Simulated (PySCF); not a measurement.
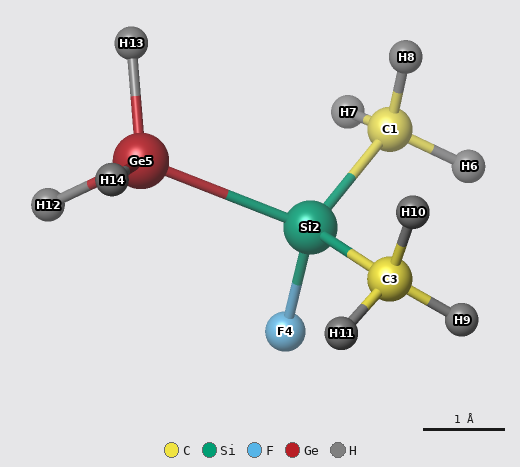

C₂H₉FGeSi, before the relaxation. Style: ball-and-stick. Shown from a free direction.

The start comes from GFN2-xTB. Its atoms were then displaced at random by about 0.01 Å.

Method: PBE0-D3(BJ)/def2-SVP geometry optimisation, gas phase (PySCF).

```xyz
14

C    -1.2193   -1.4917    0.3730
Si   -0.2644    0.0880   -0.0904
C    -0.8529    1.6151    0.8753
F    -0.5804    0.3971   -1.6491
Ge    2.0566   -0.2150   -0.0120
H    -2.3140   -1.2945    0.2863
H    -0.9740   -2.2902   -0.2941
H    -1.0122   -1.7781    1.3804
H    -1.8839    1.8361    0.7219
H    -0.7038    1.4748    1.9628
H    -0.2706    2.4927    0.6026
H     2.7495   -0.3769   -1.3149
H     2.4714   -1.3943    0.7782
H     2.7908    0.9218    0.6521
```

> Where does the relaxation end?

The largest moves after the best rigid fit, 0.85 Å, are those of H12 and H13. Largest moves by element: H 0.85 Å, F 0.22 Å, C 0.18 Å, Si 0.07 Å, Ge 0.05 Å. Some distances before and after: Ge5–H12 1.485 → 1.541 Å, Si2–Ge5 2.342 → 2.383 Å, C1–Si2 1.903 → 1.868 Å, Ge5–H14 1.507 → 1.541 Å. Among the angles between lasting bonds that change: Si2–Ge5–H12 116.6° → 111.6°, H13–Ge5–H14 103.3° → 107.6°, H12–Ge5–H14 104.0° → 108.2°. Among other motions, groups turn about Si2–Ge5 by about 40°. The energy falls by 6.15 kcal/mol in 13 geometry steps.

History of the run:

| step | E − E(0), kcal/mol |
| --- | --- |
| 0 | 0.00 |
| 1 | -5.03 |
| 2 | -5.54 |
| 3 | -5.61 |
| 4 | -5.65 |
| 5 | -5.68 |
| 6 | -5.71 |
| 7 | -5.75 |
| 8 | -5.81 |
| 9 | -5.92 |
| 10 | -6.05 |
| 11 | -6.11 |
| 12 | -6.15 |
| 13 | -6.15 |

Final geometry:

```xyz
14

C    -1.2191   -1.4299    0.2008
Si   -0.2738    0.1490   -0.1186
C    -0.8216    1.5276    1.0162
F    -0.5923    0.6159   -1.6593
Ge    2.0795   -0.1982    0.0266
H    -2.3002   -1.2639    0.0676
H    -0.9071   -2.2306   -0.4864
H    -1.0507   -1.7788    1.2321
H    -1.9160    1.6490    0.9931
H    -0.5234    1.3092    2.0544
H    -0.3604    2.4836    0.7258
H     2.5788   -1.1662   -1.0630
H     2.4437   -0.8080    1.3974
H     2.8555    1.1261   -0.1146
```

The end point in the same view:

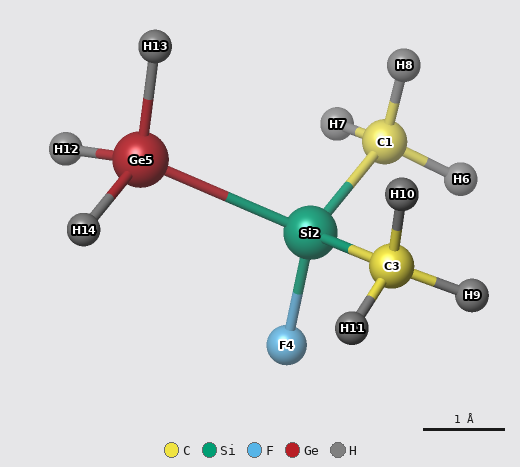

Timing: the PBE0-D3(BJ)/def2-SVP geometry optimisation behind this (14 atoms in its input) took 3 min (wall time) on one thread of Arm Neoverse N1, with a peak memory of 0.59 GiB. The host was shared with other jobs, which can slow a run.
